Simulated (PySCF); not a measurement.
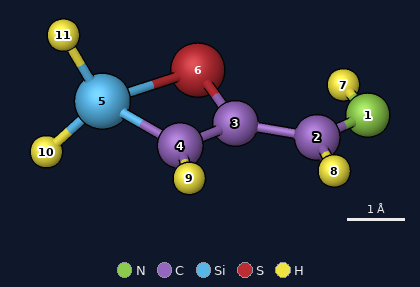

*The structure (ball-and-stick view, seen at a tilt; atoms are numbered from 1 in the order of the input).*

## Run report: C₃H₅NSSi, core-level calculation

C₃H₅NSSi, computed with delta-SCF UKS PBE, pcX-2 on the ionised atom, pcseg-1 elsewhere, spin-free X2C (PySCF 2.14.0).

Figures and captions count atoms from 1; the log counts them from 0 in places.

The input
```
{"job": {"kind": "xps", "xc": "PBE"}, "charge": 0, "multiplicity": 1}
N     -2.423878     0.583655     1.359043
C     -1.676918    -0.276714     0.802867
C     -0.316088    -0.060550     0.290190
C      0.500691    -0.951628    -0.322494
Si     1.888149     0.247510    -0.576747
S      0.460836     1.562207     0.433304
H     -1.938059     1.490000     1.412271
H     -2.054975    -1.305101     0.672073
H      0.249112    -1.994616    -0.523510
H      3.148812     0.027562     0.185663
H      2.197499     0.661895    -1.973899
```

The first line tells a small driver script what to run in PySCF; the rest is the geometry in Å.

Hardware: 1 CPU thread, shared host.

Run as:
```bash
OMP_NUM_THREADS=1 python <driver script> task.json out
```

Output
```
ground state, core basis on atom 0 (N), 148 functions
  cycle   1  E = -860.70951797  |g| = 4.76e-01
  cycle   2  E = -860.54121685  |g| = 9.44e-01
  cycle   3  E = -860.75474017  |g| = 2.39e-01
  cycle   4  E = -860.76746288  |g| = 7.87e-02
  cycle   5  E = -860.76855778  |g| = 4.89e-02
  cycle   6  E = -860.76928184  |g| = 1.34e-02
  cycle   7  E = -860.76933630  |g| = 4.38e-03
  cycle   8  E = -860.76934268  |g| = 1.05e-03
  cycle   9  E = -860.76934111  |g| = 2.68e-04
  E(ground) = -860.76920702 Eh
hole in N 1s of atom 0
  cycle   1  E = -845.21548426  |g| = 1.87e+00
[... 121 cycles left out ...]
  cycle   2  E = -852.30345463  |g| = 2.10e+00
  cycle   3  E = -853.93520104  |g| = 1.19e+00
  cycle   4  E = -854.62671997  |g| = 3.55e-01
  cycle   5  E = -854.60180826  |g| = 4.11e-01
  cycle   6  E = -854.68867189  |g| = 1.34e-01
  cycle   7  E = -854.69800717  |g| = 4.57e-02
  cycle   8  E = -854.69904891  |g| = 1.09e-02
  cycle   9  E = -854.69912491  |g| = 2.65e-03
  cycle  10  E = -854.69912835  |g| = 1.11e-03
  cycle  11  E = -854.69912965  |g| = 2.60e-04
  E(ion) = -854.69928857 Eh   <S^2> = 0.7514   hole on atom = 1.001   binding energy = 168.604 eV
  2p3/2 = 168.320 eV   2p1/2 = 169.559 eV
```

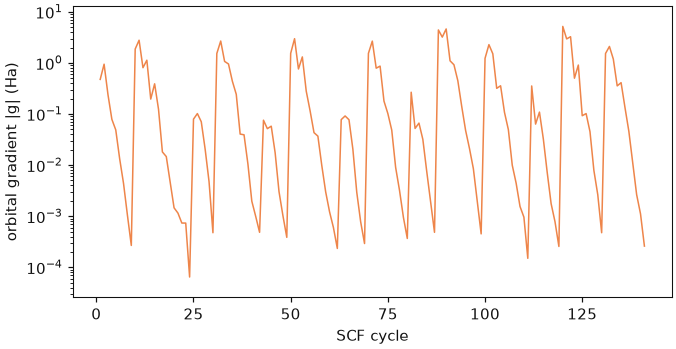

*Convergence of the self-consistent field: orbital gradient |g| against the SCF cycle.*

All cycles printed in the log are drawn one after another.

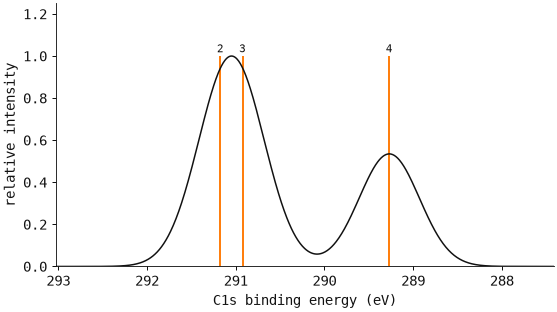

*C1s binding energies by ΔSCF of the atoms computed, labelled by atom number, with a Gaussian envelope of 0.8 eV full width.*

They run from 289.27 eV (atom 4) to 291.17 eV (atom 2).

Summary

| quantity | value |
| --- | --- |
| outcome | converged |
| wall time | 32 s |
| peak memory | 0.55 GiB |

Hardware used: one thread of Arm Neoverse V1. The machine was shared with other jobs.
